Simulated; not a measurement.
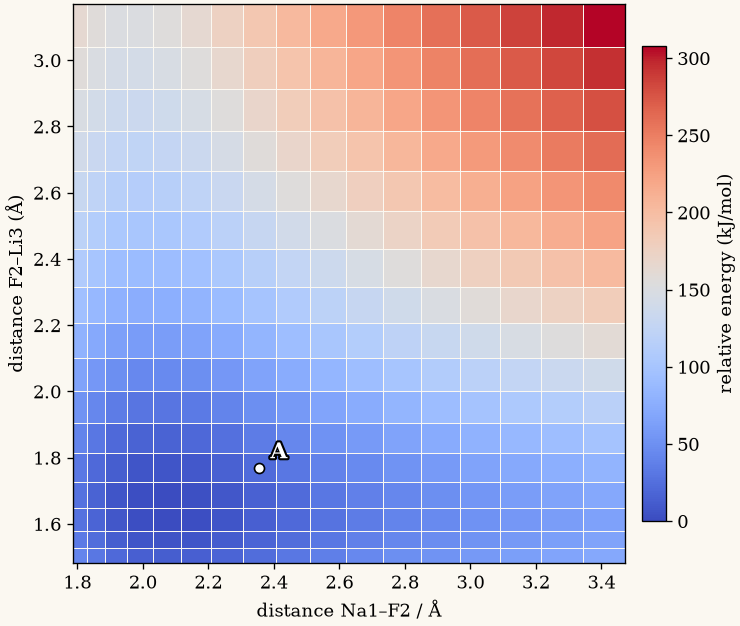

The system Na + FLi, spin multiplicity 2. First axis: distance Na1–F2. Second axis: distance F2–Li3. Nothing is relaxed (the angle Na1–F2–Li3 is fixed at 120 degrees). The grid has 17 × 17 points. Points are written as (first, second). Energies: kJ/mol, counted from the lowest grid point. The D4 coefficients can switch as the alkali atoms part, which puts small steps into the map. Level of theory: UKS PBE0-D4/def2-SVPD.

The picture shows one coloured cell a grid point, the point A.

**Is A at rest? If not, where is it pushed?**

A, at (2.354 Å, 1.768 Å), is not a stationary point. The computed force is 78 kJ/mol for each Å towards smaller values of distance Na1–F2 and 112 kJ/mol for each Å towards smaller values of distance F2–Li3.

Run time: the run behind this (3 atoms in its input) took 30 min (wall time) on one thread of Arm Neoverse V1. The host was shared, so the time is rough. The program was a development build.
